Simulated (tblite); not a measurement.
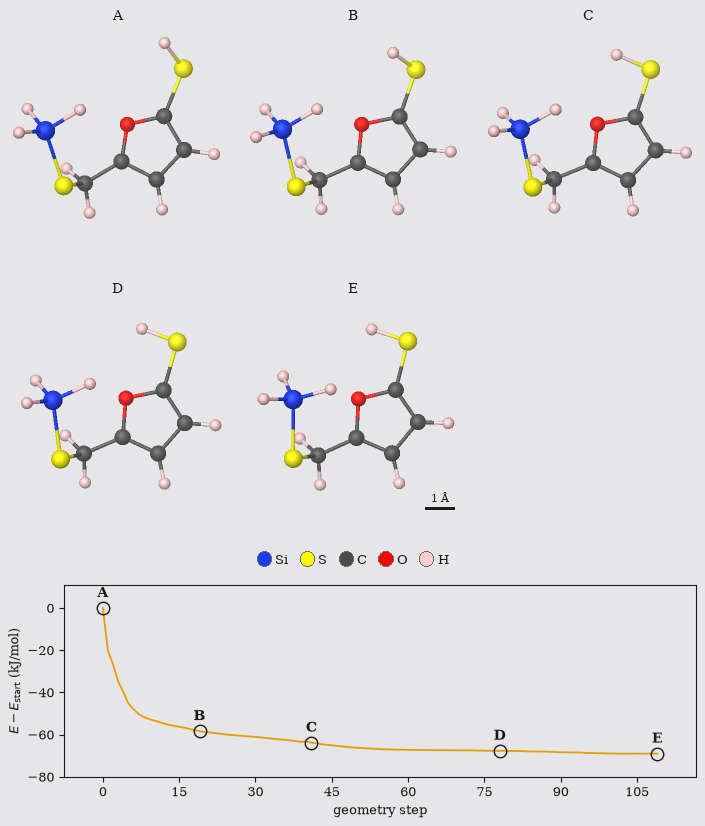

Frames of a relaxation of C$_{5}$H$_{8}$OS$_{2}$Si, marked on the history of the run. Style: ball-and-stick. Shown at a tilt.

All numbers below come from tblite, GFN2-xTB geometry optimisation, gas phase. 

What happens along the run?

Answer. The energy falls by 69.0 kJ/mol in 109 geometry steps. The largest move after the best rigid fit is that of an H atom, 1.17 Å. By element the largest moves are H 1.17 Å, S 0.68 Å, Si 0.49 Å, C 0.33 Å, O 0.28 Å. Near-neighbour distances that change, for instance: H–S 1.409 → 1.331 Å, C–O 1.315 → 1.362 Å, C–S 1.794 → 1.750 Å, C–S 1.813 → 1.849 Å. Bond angles that change, for instance: C–S–H 111.1° → 93.9°, C–C–O 129.2° → 117.6°, S–Si–H 113.5° → 102.6°. Among other motions, torsion angles change about C–S by about 55°. Cost: 0.95 s on 1 thread of Arm Neoverse V2, with other jobs on the host. From step 0 to 19: an H atom moves most (0.41 Å), energy −58.3 kJ/mol. From step 19 to 41: an H atom moves most (0.47 Å), energy −5.50 kJ/mol. From step 41 to 78: an H atom moves most (0.33 Å), energy −3.82 kJ/mol. From step 78 to 109: an H atom moves most (0.46 Å), energy −1.34 kJ/mol.

```json
{"step": "0", "E − E(0), kJ/mol": "0.00"}
{"step": "1", "E − E(0), kJ/mol": "-20.30"}
{"step": "2", "E − E(0), kJ/mol": "-26.65"}
{"step": "3", "E − E(0), kJ/mol": "-34.78"}
{"step": "4", "E − E(0), kJ/mol": "-39.62"}
{"step": "5", "E − E(0), kJ/mol": "-45.15"}
{"step": "6", "E − E(0), kJ/mol": "-47.91"}
{"step": "7", "E − E(0), kJ/mol": "-50.18"}
{"step": "8", "E − E(0), kJ/mol": "-51.55"}
{"step": "9", "E − E(0), kJ/mol": "-52.56"}
{"step": "10", "E − E(0), kJ/mol": "-53.23"}
{"step": "15", "E − E(0), kJ/mol": "-56.24"}
{"step": "20", "E − E(0), kJ/mol": "-58.68"}
{"step": "26", "E − E(0), kJ/mol": "-60.30"}
{"step": "31", "E − E(0), kJ/mol": "-61.30"}
{"step": "36", "E − E(0), kJ/mol": "-62.48"}
{"step": "41", "E − E(0), kJ/mol": "-63.84"}
{"step": "46", "E − E(0), kJ/mol": "-65.30"}
{"step": "52", "E − E(0), kJ/mol": "-66.47"}
{"step": "57", "E − E(0), kJ/mol": "-67.04"}
{"step": "62", "E − E(0), kJ/mol": "-67.25"}
{"step": "67", "E − E(0), kJ/mol": "-67.36"}
{"step": "73", "E − E(0), kJ/mol": "-67.48"}
{"step": "78", "E − E(0), kJ/mol": "-67.66"}
{"step": "83", "E − E(0), kJ/mol": "-67.85"}
{"step": "88", "E − E(0), kJ/mol": "-68.11"}
{"step": "93", "E − E(0), kJ/mol": "-68.42"}
{"step": "99", "E − E(0), kJ/mol": "-68.87"}
{"step": "104", "E − E(0), kJ/mol": "-68.98"}
{"step": "109", "E − E(0), kJ/mol": "-69.00"}
```
